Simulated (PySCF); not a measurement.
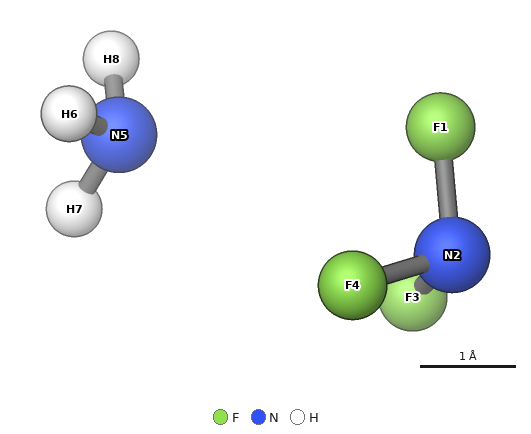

*The structure (ball-and-stick view, seen at a tilt; atoms are numbered from 1 in the order of the input).*

Bond lengths as drawn: F–N 1.35 to 1.36 Å and H–N 1.02 Å.

# Spin–spin coupling calculation of N2H3F3

System: N2H3F3, SMILES FN(F)F.N.
Method: B3LYP/pcJ-1 indirect spin-spin coupling, non-relativistic, gas phase (PySCF 2.14.0).

The geometry comes from this level: PBE0-D3(BJ)/def2-SVPD. Figures and captions count atoms from 1; the log counts them from 0 in places.

Input file:
```
{"job": {"kind": "j", "xc": "B3LYP", "basis": "pcJ-1"}, "charge": 0, "multiplicity": 1, "parts": [{"atoms": "0-3", "charge": 0, "multiplicity": 1}, {"atoms": "4-7", "charge": 0, "multiplicity": 1}]}
F     -1.050361    -0.724607     0.186273
N     -0.117769     0.064985     0.769745
F     -0.096696     1.147613    -0.045136
F      1.041754    -0.563434     0.450800
N      0.476016    -0.706929    -2.996808
H      0.977087    -1.589318    -3.051840
H      1.097354     0.012539    -3.356215
H     -0.311452    -0.769332    -3.636116
```

The first line tells a small driver script what to run in PySCF; the rest is the geometry in Å.

Run as:
```bash
OMP_NUM_THREADS=1 python <driver script> task.json out
```

Output:
```
coarse grid: 7248 points
cycle   1  E = -410.3603945457  dE =  5.795e-01  |g| = 1.193e+00  |ddm| = 2.161e+00
cycle   2  E = -409.6689811027  dE =  6.914e-01  |g| = 2.494e+00  |ddm| = 1.550e+00
cycle   3  E = -410.6037472590  dE = -9.348e-01  |g| = 1.457e-01  |ddm| = 1.011e+00
cycle   4  E = -410.6053271118  dE = -1.580e-03  |g| = 1.173e-01  |ddm| = 1.321e-01
cycle   5  E = -410.6077782786  dE = -2.451e-03  |g| = 9.639e-03  |ddm| = 5.765e-02
cycle   6  E = -410.6077925639  dE = -1.429e-05  |g| = 1.219e-03  |ddm| = 4.575e-03
cycle   7  E = -410.6077927809  dE = -2.170e-07  |g| = 6.600e-04  |ddm| = 1.181e-03
final grid: 72912 points
cycle   8  E = -410.6435430291  dE = -1.147e-04  |g| = 4.940e-03  |ddm| = 8.697e-03
cycle   9  E = -410.6435387777  dE =  4.251e-06  |g| = 6.798e-03  |ddm| = 5.744e-03
cycle  10  E = -410.6435471752  dE = -8.398e-06  |g| = 5.591e-04  |ddm| = 3.479e-03
cycle  11  E = -410.6435471718  dE =  3.430e-09  |g| = 5.759e-04  |ddm| = 5.254e-04
cycle  12  E = -410.6435472242  dE = -5.242e-08  |g| = 5.069e-05  |ddm| = 2.685e-04
cycle  13  E = -410.6435472245  dE = -3.109e-10  |g| = 1.161e-05  |ddm| = 2.747e-05
converged SCF energy = -410.6435472245

Indirect spin-spin couplings (Hz)
  i      j    bonds     total        FC       PSO       DSO        SD
  0 F    1 N    1    281.996   281.277    22.046    -0.452   -20.875
  0 F    2 F    2    322.529    23.342   119.074    -0.548   180.660
  0 F    3 F    2    323.735    22.730   120.547    -0.542   181.001
  0 F    4 N   99     -1.188    -1.286     0.206    -0.052    -0.056
  0 F    5 H   99     -0.385    -0.023    -0.410    -0.089     0.138
  0 F    7 H   99     -0.471    -0.059    -0.612     0.042     0.157
  1 N    2 F    1    280.843   281.007    21.415    -0.452   -21.127
  1 N    3 F    1    279.484   280.694    20.711    -0.453   -21.468
  2 F    3 F    2    323.977    23.462   120.149    -0.536   180.902
  2 F    4 N   99     -1.133    -1.233     0.202    -0.051    -0.051
  2 F    6 H   99     -0.467    -0.036    -0.927     0.317     0.180
  2 F    7 H   99     -0.308     0.054    -0.210    -0.278     0.125
  3 F    4 N   99     -1.337    -1.458     0.217    -0.054    -0.042
  3 F    5 H   99     -0.488    -0.027    -1.004     0.363     0.181
  3 F    6 H   99     -0.417    -0.023    -0.532    -0.016     0.153
  3 F    7 H   99      0.259     0.563     0.374    -0.735     0.057
  4 N    5 H    1    -61.967   -58.517    -3.113    -0.114    -0.223
  4 N    6 H    1    -61.951   -58.500    -3.114    -0.114    -0.223
  4 N    7 H    1    -61.951   -58.498    -3.119    -0.110    -0.223
  5 H    6 H    2     -9.965   -10.959     5.446    -4.927     0.475
  5 H    7 H    2     -9.923   -10.913     5.473    -4.957     0.474
  6 H    7 H    2     -9.921   -10.911     5.472    -4.956     0.474

== part 1 alone, relaxed ==
coarse grid: 4320 points
cycle   1  E = -353.8337572207  dE =  6.619e-01  |g| = 1.126e+00  |ddm| = 1.804e+00
cycle   2  E = -353.1653709143  dE =  6.684e-01  |g| = 2.441e+00  |ddm| = 1.447e+00
cycle   3  E = -354.0465494114  dE = -8.812e-01  |g| = 6.569e-02  |ddm| = 9.604e-01
cycle   4  E = -354.0471170430  dE = -5.676e-04  |g| = 2.467e-02  |ddm| = 4.135e-02
cycle   5  E = -354.0471928394  dE = -7.580e-05  |g| = 4.229e-03  |ddm| = 9.570e-03
cycle   6  E = -354.0471957050  dE = -2.866e-06  |g| = 8.167e-04  |ddm| = 3.118e-03
final grid: 45808 points
cycle   7  E = -354.0788216722  dE = -1.027e-04  |g| = 2.220e-03  |ddm| = 5.160e-03
cycle   8  E = -354.0788214681  dE =  2.042e-07  |g| = 2.063e-03  |ddm| = 1.515e-03
cycle   9  E = -354.0788218970  dE = -4.290e-07  |g| = 8.772e-04  |ddm| = 1.109e-03
cycle  10  E = -354.0788220039  dE = -1.069e-07  |g| = 2.321e-04  |ddm| = 4.953e-04
cycle  11  E = -354.0788220134  dE = -9.500e-09  |g| = 2.183e-05  |ddm| = 1.367e-04
cycle  12  E = -354.0788220135  dE = -4.138e-11  |g| = 1.381e-05  |ddm| = 1.582e-05
converged SCF energy = -354.0788220135

Indirect spin-spin couplings (Hz)
  i      j    bonds     total        FC       PSO       DSO        SD
  0 F    1 N    1    279.487   280.069    21.278    -0.440   -21.420
  0 F    2 F    2    321.799    22.026   118.560    -0.641   181.854
  0 F    3 F    2    322.338    22.996   118.184    -0.640   181.799
  1 N    2 F    1    279.662   280.209    21.307    -0.439   -21.414
  1 N    3 F    1    279.610   280.155    21.303    -0.440   -21.409
  2 F    3 F    2    321.950    21.797   118.902    -0.642   181.894

== part 2 alone, relaxed ==
coarse grid: 2928 points
cycle   1  E = -56.5230443738  dE = -8.509e-02  |g| = 4.107e-01  |ddm| = 1.173e+00
cycle   2  E = -56.4941807861  dE =  2.886e-02  |g| = 5.615e-01  |ddm| = 5.524e-01
cycle   3  E = -56.5588951441  dE = -6.471e-02  |g| = 1.981e-02  |ddm| = 3.136e-01
cycle   4  E = -56.5589601787  dE = -6.503e-05  |g| = 3.581e-03  |ddm| = 1.461e-02
cycle   5  E = -56.5589623268  dE = -2.148e-06  |g| = 1.780e-04  |ddm| = 1.954e-03
final grid: 27112 points
cycle   6  E = -56.5632975914  dE = -1.143e-05  |g| = 4.534e-03  |ddm| = 5.921e-03
cycle   7  E = -56.5632936868  dE =  3.905e-06  |g| = 6.447e-03  |ddm| = 5.672e-03
cycle   8  E = -56.5633017245  dE = -8.038e-06  |g| = 7.718e-05  |ddm| = 3.244e-03
cycle   9  E = -56.5633017256  dE = -1.056e-09  |g| = 7.133e-06  |ddm| = 3.808e-05
cycle  10  E = -56.5633017256  dE = -9.493e-12  |g| = 2.147e-06  |ddm| = 7.818e-06
converged SCF energy = -56.5633017256

Indirect spin-spin couplings (Hz)
  i      j    bonds     total        FC       PSO       DSO        SD
  0 N    1 H    1    -61.859   -58.400    -3.159    -0.075    -0.225
  0 N    2 H    1    -61.858   -58.399    -3.159    -0.075    -0.225
  0 N    3 H    1    -61.856   -58.398    -3.159    -0.075    -0.225
  1 H    2 H    2     -9.981   -10.930     5.703    -5.228     0.474
  1 H    3 H    2     -9.982   -10.932     5.703    -5.228     0.474
  2 H    3 H    2     -9.982   -10.931     5.703    -5.228     0.474
```

Summary:

| quantity | value |
| --- | --- |
| outcome | converged |
| total energy | −410.643547 hartree |
| HOMO | −7.06 eV |
| LUMO | 1.05 eV |
| dipole moment | 1.70 D |
| hardware | 1 CPU thread, shared host |
| wall time | 19 s |
| peak memory | 0.76 GiB |

Hardware used: one thread of Arm Neoverse V2. The machine was shared with other jobs.
